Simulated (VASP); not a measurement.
# CaP2Ru2: convergence with the SCF threshold and precision settings

Aim: find what the SCF threshold and precision settings change for CaP2Ru2, and what they cost. The series runs use LDA. The SCF threshold tried: EDIFF = 0.01; EDIFF = 0.001; EDIFF = 1E-04; EDIFF = 1E-05; EDIFF = 1E-06; EDIFF = 1E-08. The precision settings tried: PREC = Low; PREC = Medium; PREC = Normal; PREC = Single; PREC = Accurate; LREAL = Auto; ADDGRID = .TRUE.; LASPH = .FALSE.. The start is a computed cell from the Materials Project.

Main program and level: VASP 6.6.1; LDA; plane waves and PAW (Ca_sv, P, Ru_pv).

### 1. The structure

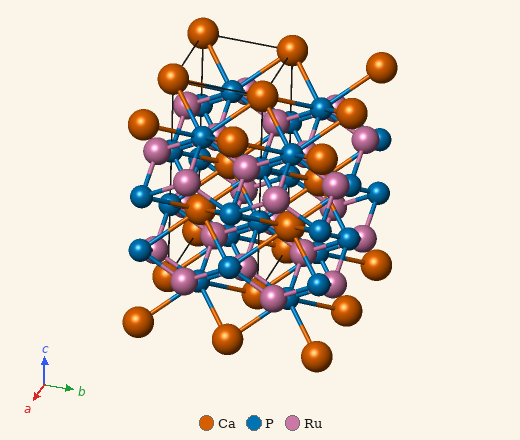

Start, viewed slightly off an axis; calcium orange, phosphorus blue, ruthenium pink. 2×2×1 cells are drawn. This picture shows the conventional cell, with its axes. Some periodic images of atoms are drawn too.

### 2. SCF threshold: EDIFF = 0.01

EDIFF stops the electronic loop; forces need it tighter than energies do. LDA, the lowest rung, knows the local density alone.

Contents of INCAR:

```
SYSTEM = CaP2Ru2
PREC = Accurate
ENCUT = 400
EDIFF = 0.01
NELM = 100
ISMEAR = -1
SIGMA = 0.05
LREAL = .FALSE.
ALGO = Normal
GGA = CA
NBANDS = 30
LASPH = .TRUE.
LORBIT = 11
LWAVE = .FALSE.
LCHARG = .FALSE.
KPAR = 4
ISIF = 2
```

Contents of POSCAR:

```
CaP2Ru2
1.0
   -4.0465953712      0.0000000000      0.0000000000
    0.0000000000      4.0465953712      0.0000000000
    2.0232976856     -2.0232976856     -4.9636705479
Ca P Ru
1 2 2
Direct
    0.0000000000      0.0000000000      0.0000000000
    0.3642886000      0.3642886000      0.7285772000
    0.6357114000      0.6357114000      0.2714228000
    0.7500000000      0.2500000000      0.5000000000
    0.2500000000      0.7500000000      0.5000000000
```

Contents of KPOINTS:

```
Automatic mesh
0
Gamma
5 5 5
0 0 0
```

Potentials, in the order of the species: Ca_sv, P and Ru_pv (PBE family, release 64).

On the command line:

```
> mpirun -np 4 vasp_std
```

Log:

```text
[banner, memory and clock lines left out]
running    4 mpi-ranks, on    1 nodes
 distrk:  each k-point on    1 cores,    4 groups
 distr:  one band on    1 cores,    1 groups

 POSCAR found type information on POSCAR CaP Ru
 POSCAR found :  3 types and       5 ions
|                                                                             |
|               ----> ADVICE to this user running VASP <----                  |
|                                                                             |
|     You enforced a specific xc type in the INCAR file but a different       |
|     [... a line on the potential file left out ...]
|     I HOPE YOU KNOW WHAT YOU ARE DOING!                                     |
|                                                                             |

 LDA part: xc-table for (Slater(with rela. corr.)+CA(PZ))
 , standard interpolation
 POSCAR, INCAR and KPOINTS ok, starting setup
 FFT: planning ... GRIDC
 FFT: planning ... GRID_SOFT
 FFT: planning ... GRID
 WAVECAR not read
 entering main loop
       N       E                     dE             d eps       ncg     rms          rms(c)
DAV:   1     0.409208408614E+03    0.40921E+03   -0.23462E+04  1128   0.133E+03
DAV:   2    -0.217884661526E+02   -0.43100E+03   -0.41604E+03  1152   0.413E+02
DAV:   3    -0.417120029199E+02   -0.19924E+02   -0.19230E+02  1490   0.815E+01
DAV:   4    -0.423458360814E+02   -0.63383E+00   -0.63190E+00  1716   0.117E+01
DAV:   5    -0.423556364119E+02   -0.98003E-02   -0.97968E-02  1362   0.146E+00    0.256E+01
DAV:   6    -0.411462711387E+02    0.12094E+01   -0.12155E+01  1330   0.221E+01    0.664E+00
DAV:   7    -0.407697351779E+02    0.37654E+00   -0.29761E+00  1292   0.114E+01    0.645E+00
DAV:   8    -0.406811701600E+02    0.88565E-01   -0.36111E-01  1298   0.403E+00    0.107E+00
DAV:   9    -0.406773950042E+02    0.37752E-02   -0.38939E-02  1134   0.102E+00
   1 F= -.40677395E+02 E0= -.40665827E+02  d E =-.231362E-01
```

Elapsed: 4 s, on 4 MPI ranks of AMD EPYC 9R45, shared host; peak memory 0.56 GiB; 14 s of CPU time.

The logs omit lines about the potential files and the build; timing stands in the text.

Parts of OUTCAR (step 2):

```text
ion  position               nearest neighbor table
   1  0.000  0.000  0.000-   4 3.20   5 3.20   4 3.20   5 3.20   4 3.20   5 3.20   4 3.20   5 3.20

  LATTYP: Found a body centered tetragonal cell.
 ALAT       =     4.0465953712
 C/A-ratio  =     2.4532576611

 Subroutine GETGRP returns: Found 16 space group operations
 (whereof 16 operations were pure point group operations)

The static configuration has the point symmetry D_4h.

 Found     18 irreducible k-points:

   k-points           NKPTS =     18   k-points in BZ     NKDIM =     18   number of bands    NBANDS=     30

   dimension x,y,z NGX =    28 NGY =   28 NGZ =   40
   dimension x,y,z NGXF=    56 NGYF=   56 NGZF=   80

   ENCUT  =  400.0 eV  29.40 Ry    5.42 a.u.   6.60  6.60  9.34*2*pi/ulx,y,z

   NELECT =      48.0000    total number of electrons

 k-points in reciprocal lattice and weights: Automatic mesh
   0.00000000  0.00000000  0.00000000       0.008
   0.20000000  0.00000000  0.00000000       0.064
   0.40000000  0.00000000 -0.00000000       0.064
   0.20000000  0.20000000  0.00000000       0.064
   0.40000000  0.20000000 -0.00000000       0.128
  -0.40000000  0.20000000  0.00000000       0.128
  -0.20000000  0.20000000  0.00000000       0.032
   0.40000000  0.40000000 -0.00000000       0.064
  -0.40000000  0.40000000  0.00000000       0.032
[...]
0.00000000  0.00000000  0.40000000       0.016
   0.20000000  0.00000000  0.40000000       0.032

 average (electrostatic) potential at core
       1 -40.2938       2 -80.2660       3 -80.2660       4 -70.6072       5 -70.6072

 E-fermi :   8.7812

 k-point     1 :       0.0000    0.0000    0.0000
  band No.  band energies     occupation
    ...
     20       7.4261      2.00000
     21       7.5035      2.00000
     22       8.1046      2.00000
     23       8.3433      1.99969
     24       8.3433      1.99969
     25       9.5925      0.00000
     26       9.8279      0.00000
     27      11.1761      0.00000
     28      11.1761      0.00000
     29      11.4563      0.00000
    ...

 k-point     2 :       0.2000    0.0000    0.0000
  band No.  band energies     occupation
    ...
     20       7.0407      2.00000
     21       7.4590      2.00000
     22       7.5525      2.00000
     23       7.7786      2.00000
     24       8.0573      2.00000
     25       9.4119      0.00001
     26      10.0041      0.00000
     27      10.7470      0.00000
     28      11.4801      0.00000
     29      12.2204      0.00000
    ...

 k-point     3 :       0.4000    0.0000   -0.0000
  band No.  band energies     occupation
    ...
     20       6.4140      2.00000
     21       6.4281      2.00000
     22       6.6233      2.00000
     23       7.2005      2.00000
     24       7.9764      2.00000
     25       9.6957      0.00000
     26      10.0951      0.00000
     27      11.3939      0.00000
     28      11.5604      0.00000
     29      12.4137      0.00000
    ...

  Total       -1.7386752     -1.7386752     -1.9688131      0.0000000      0.0000000      0.0000000
  in kB      -34.2725592    -34.2725592    -38.8090090      0.0000000      0.0000000      0.0000000
  external PRESSURE =     -35.7847092 kB  Pullay stress =       0.0000000 kB

  energy-cutoff  :      400.00
  volume of cell :       81.28
      direct lattice vectors                 reciprocal lattice vectors
    -4.046595371  0.000000000  0.000000000    -0.247121323  0.000000000 -0.100731907
     0.000000000  4.046595371  0.000000000     0.000000000  0.247121323 -0.100731907
     2.023297686 -2.023297686 -4.963670548     0.000000000  0.000000000 -0.201463814

 POSITION                                       TOTAL-FORCE (eV/Angst)
 -----------------------------------------------------------------------------------
      0.00000      0.00000      0.00000        -0.000000     -0.000000      0.000000
     -0.00000      0.00000     -3.61642        -0.000000      0.000000     -0.043665
     -2.02330      2.02330     -1.34725         0.000000     -0.000000      0.043665
     -2.02330      0.00000     -2.48184         0.000000     -0.000000      0.000000
      0.00000      2.02330     -2.48184         0.000000      0.000000      0.000000
 -----------------------------------------------------------------------------------
    total drift:                               -0.000000      0.000000     -0.000000

  FREE ENERGIE OF THE ION-ELECTRON SYSTEM (eV)
  ---------------------------------------------------
  free  energy   TOTEN  =       -40.6773950042 eV

  energy  without entropy=      -40.6542588166  energy(sigma->0) =      -40.66582691

 total charge
# of ion       s       p       d       tot
------------------------------------------
    1        2.036   5.843   0.296   8.175
    2        1.018   1.409   0.000   2.427
    3        1.018   1.409   0.000   2.427
    4        0.335   6.302   6.268  12.905
    5        0.335   6.302   6.268  12.905
--------------------------------------------------
tot          4.741  21.266  12.832  38.839

[... 3 further parts left out ...]
```

The k-mesh is coarse for a metal. The PAW data sets were made with PBE, though LDA sets exist; this is a small mismatch.

This step gave:

| Property | Result |
| --- | --- |
| electronic steps | 9 |
| electrons | 48 |
| bands | 30 |
| irreducible k points | 18 |
| symmetry operations | 16 |
| free energy (TOTEN) | -40.68 eV |
| energy at zero smearing | -40.67 eV |
| Fermi energy | 8.781 eV |
| pressure | -3.578 GPa |
| metallic | yes |

The series starts at -8.1332 eV an atom and -3.58 GPa, after 9 cycles in 4 s.

### 3. SCF threshold: EDIFF = 0.001

INCAR: that of step 2 with these lines changed.

```diff
@@ -3,3 +3,3 @@
 ENCUT = 400
-EDIFF = 0.01
+EDIFF = 0.001
 NELM = 100
```

POSCAR is that of step 2.

KPOINTS is that of step 2.

On the command line:

```
> mpirun -np 4 vasp_std
```

Log:

```text
[banner, memory and clock lines left out]
running    4 mpi-ranks, on    1 nodes
[...]
[... a notice as in an earlier step ...]

 LDA part: xc-table for (Slater(with rela. corr.)+CA(PZ))
 , standard interpolation
 POSCAR, INCAR and KPOINTS ok, starting setup
[...]
entering main loop
       N       E                     dE             d eps       ncg     rms          rms(c)
[... 4 cycles as in an earlier step ...]
DAV:   5    -0.423556628512E+02   -0.98268E-02   -0.98233E-02  1418   0.146E+00    0.256E+01
DAV:   6    -0.411463123612E+02    0.12094E+01   -0.12155E+01  1330   0.221E+01    0.664E+00
DAV:   7    -0.407697411966E+02    0.37657E+00   -0.29762E+00  1292   0.114E+01    0.645E+00
DAV:   8    -0.406811757171E+02    0.88565E-01   -0.36116E-01  1314   0.403E+00    0.107E+00
DAV:   9    -0.406775000866E+02    0.36756E-02   -0.39931E-02  1498   0.101E+00    0.277E-01
DAV:  10    -0.406767813559E+02    0.71873E-03   -0.40146E-03  1170   0.411E-01
   1 F= -.40676781E+02 E0= -.40665251E+02  d E =-.230599E-01
```

Elapsed: 4.4 s, on 4 MPI ranks; peak memory 0.56 GiB; 15 s of CPU time.

Parts of OUTCAR (step 3):

```text
  Total       -2.8492244     -2.8492244     -3.1638822      0.0000000      0.0000000      0.0000000
  in kB      -56.1635722    -56.1635722    -62.3660703      0.0000000      0.0000000      0.0000000
  external PRESSURE =     -58.2310716 kB  Pullay stress =       0.0000000 kB

 POSITION                                       TOTAL-FORCE (eV/Angst)
 -----------------------------------------------------------------------------------
      0.00000      0.00000      0.00000        -0.000000      0.000000     -0.000000
     -0.00000      0.00000     -3.61642         0.000000     -0.000000     -0.066008
     -2.02330      2.02330     -1.34725        -0.000000      0.000000      0.066008
     -2.02330      0.00000     -2.48184         0.000000     -0.000000      0.000000
      0.00000      2.02330     -2.48184        -0.000000      0.000000     -0.000000
 -----------------------------------------------------------------------------------
    total drift:                               -0.000000      0.000000     -0.000000

  FREE ENERGIE OF THE ION-ELECTRON SYSTEM (eV)
  ---------------------------------------------------
  free  energy   TOTEN  =       -40.6767813559 eV

  energy  without entropy=      -40.6537214219  energy(sigma->0) =      -40.66525139

[... 2 parts as in an earlier step ...]

[... 1 further part left out ...]
[key lines of the parts left out:]
E-fermi :   8.7924
```

Against the run before the energy moves by +0.12 meV an atom and the pressure by -2.24 GPa, after 10 cycles in 4.4 s.

### 4. SCF threshold: EDIFF = 1E-04

INCAR: that of step 3 with these lines changed.

```diff
@@ -3,3 +3,3 @@
 ENCUT = 400
-EDIFF = 0.001
+EDIFF = 1E-04
 NELM = 100
```

POSCAR is that of step 3.

KPOINTS is that of step 3.

On the command line:

```
> mpirun -np 4 vasp_std
```

Log:

```text
[... set-up lines as in an earlier step ...]
 entering main loop
       N       E                     dE             d eps       ncg     rms          rms(c)
[... 8 cycles as in an earlier step ...]
DAV:   9    -0.406775039516E+02    0.36718E-02   -0.39970E-02  1594   0.101E+00    0.277E-01
DAV:  10    -0.406767890051E+02    0.71495E-03   -0.40113E-03  1354   0.403E-01    0.118E-01
DAV:  11    -0.406767802019E+02    0.88032E-05   -0.38980E-04  1196   0.101E-01
   1 F= -.40676780E+02 E0= -.40665264E+02  d E =-.230329E-01
```

Elapsed: 4.8 s, on 4 MPI ranks; peak memory 0.56 GiB; 17 s of CPU time.

Parts of OUTCAR (step 4):

```text
  Total       -2.7952090     -2.7952090     -3.0222535      0.0000000      0.0000000     -0.0000000
  in kB      -55.0988268    -55.0988268    -59.5743022      0.0000000      0.0000000     -0.0000000
  external PRESSURE =     -56.5906520 kB  Pullay stress =       0.0000000 kB

 POSITION                                       TOTAL-FORCE (eV/Angst)
 -----------------------------------------------------------------------------------
      0.00000      0.00000      0.00000        -0.000000     -0.000000      0.000000
     -0.00000      0.00000     -3.61642        -0.000000     -0.000000     -0.063723
     -2.02330      2.02330     -1.34725        -0.000000     -0.000000      0.063723
     -2.02330      0.00000     -2.48184         0.000000      0.000000      0.000000
      0.00000      2.02330     -2.48184        -0.000000     -0.000000      0.000000
 -----------------------------------------------------------------------------------
    total drift:                               -0.000000      0.000000     -0.000000

  FREE ENERGIE OF THE ION-ELECTRON SYSTEM (eV)
  ---------------------------------------------------
  free  energy   TOTEN  =       -40.6767802019 eV

  energy  without entropy=      -40.6537472843  energy(sigma->0) =      -40.66526374

[... 2 parts as in an earlier step ...]

[... 1 further part left out ...]
[key lines of the parts left out:]
E-fermi :   8.7921
```

Against the run before the energy stays within 0.01 meV an atom; the pressure moves by +0.16 GPa, after 11 cycles in 4.8 s.

### 5. SCF threshold: EDIFF = 1E-05

INCAR: that of step 4 with these lines changed.

```diff
@@ -3,3 +3,3 @@
 ENCUT = 400
-EDIFF = 1E-04
+EDIFF = 1E-05
 NELM = 100
```

POSCAR is that of step 4.

KPOINTS is that of step 4.

On the command line:

```
> mpirun -np 4 vasp_std
```

Log:

```text
[... set-up lines as in an earlier step ...]
 entering main loop
       N       E                     dE             d eps       ncg     rms          rms(c)
[... 10 cycles as in an earlier step ...]
DAV:  11    -0.406767807447E+02    0.82604E-05   -0.39522E-04  1396   0.101E-01    0.474E-02
DAV:  12    -0.406767903790E+02   -0.96344E-05   -0.48074E-05  1156   0.446E-02
   1 F= -.40676790E+02 E0= -.40665269E+02  d E =-.230424E-01
```

Run time: 5 s. Hardware: 4 MPI ranks; peak memory 0.56 GiB.

From OUTCAR (step 5):

```text
  Total       -2.8487667     -2.8487667     -3.1385328      0.0000000      0.0000000     -0.0000000
  in kB      -56.1545511    -56.1545511    -61.8663852      0.0000000      0.0000000     -0.0000000
  external PRESSURE =     -58.0584958 kB  Pullay stress =       0.0000000 kB

 POSITION                                       TOTAL-FORCE (eV/Angst)
 -----------------------------------------------------------------------------------
      0.00000      0.00000      0.00000        -0.000000     -0.000000     -0.000000
     -0.00000      0.00000     -3.61642        -0.000000      0.000000     -0.066695
     -2.02330      2.02330     -1.34725         0.000000     -0.000000      0.066695
     -2.02330      0.00000     -2.48184         0.000000      0.000000     -0.000000
      0.00000      2.02330     -2.48184         0.000000     -0.000000     -0.000000
 -----------------------------------------------------------------------------------
    total drift:                               -0.000000      0.000000     -0.000000

  FREE ENERGIE OF THE ION-ELECTRON SYSTEM (eV)
  ---------------------------------------------------
  free  energy   TOTEN  =       -40.6767903790 eV

  energy  without entropy=      -40.6537479733  energy(sigma->0) =      -40.66526918

[... 2 parts as in an earlier step ...]

[... 1 further part left out ...]
[key lines of the parts left out:]
E-fermi :   8.7928
```

Against the run before the energy stays within 0.01 meV an atom; the pressure moves by -0.15 GPa, after 12 cycles in 5 s.

### 6. SCF threshold: EDIFF = 1E-06

INCAR: that of step 5 with these lines changed.

```diff
@@ -3,3 +3,3 @@
 ENCUT = 400
-EDIFF = 1E-05
+EDIFF = 1E-06
 NELM = 100
```

POSCAR is that of step 5.

KPOINTS is that of step 5.

On the command line:

```
> mpirun -np 4 vasp_std
```

Log:

```text
[... set-up lines as in an earlier step ...]
 entering main loop
       N       E                     dE             d eps       ncg     rms          rms(c)
[... 11 cycles as in an earlier step ...]
DAV:  12    -0.406767904288E+02   -0.96841E-05   -0.48562E-05  1348   0.446E-02    0.225E-02
DAV:  13    -0.406767878676E+02    0.25613E-05   -0.11360E-05  1338   0.202E-02    0.749E-03
DAV:  14    -0.406767879230E+02   -0.55401E-07   -0.20606E-06  1040   0.759E-03
   1 F= -.40676788E+02 E0= -.40665270E+02  d E =-.230361E-01
```

It took 5.4 s on 4 MPI ranks; peak memory 0.56 GiB.

Parts of OUTCAR (step 6):

```text
  Total       -2.7788293     -2.7788293     -3.0359415      0.0000000      0.0000000      0.0000000
  in kB      -54.7759532    -54.7759532    -59.8441188      0.0000000      0.0000000      0.0000000
  external PRESSURE =     -56.4653418 kB  Pullay stress =       0.0000000 kB

 POSITION                                       TOTAL-FORCE (eV/Angst)
 -----------------------------------------------------------------------------------
      0.00000      0.00000      0.00000        -0.000000      0.000000      0.000000
     -0.00000      0.00000     -3.61642         0.000000     -0.000000     -0.066052
     -2.02330      2.02330     -1.34725        -0.000000      0.000000      0.066052
     -2.02330      0.00000     -2.48184         0.000000     -0.000000      0.000000
      0.00000      2.02330     -2.48184         0.000000      0.000000      0.000000
 -----------------------------------------------------------------------------------
    total drift:                               -0.000000      0.000000     -0.000000

  FREE ENERGIE OF THE ION-ELECTRON SYSTEM (eV)
  ---------------------------------------------------
  free  energy   TOTEN  =       -40.6767879230 eV

  energy  without entropy=      -40.6537517875  energy(sigma->0) =      -40.66526986

[... 2 parts as in an earlier step ...]

[... 1 further part left out ...]
[key lines of the parts left out:]
E-fermi :   8.7921
```

Against the run before the energy stays within 0.01 meV an atom; the pressure moves by +0.16 GPa, after 14 cycles in 5.4 s.

[end of part 1 of 3]

[Lines on the potential files, build, host, timing and source positions are cut from VASP's logs without a mark.]

[Logs are printed without paths, hosts, clocks, repeated set-up lines and the standing remarks that a program may print on its own settings, such as how far it seeks lower states.]

[Hosts, paths, dates, database ids (printed as entryN), source tags and the programs' standing remarks are cut or masked in the printed files.]

[A measured line is paired with the nearest computed mode of its activity, which favours agreement.]

[In band tables of VASP the shares of atoms and orbitals are scaled to a sum of 1 inside the atoms' spheres.]
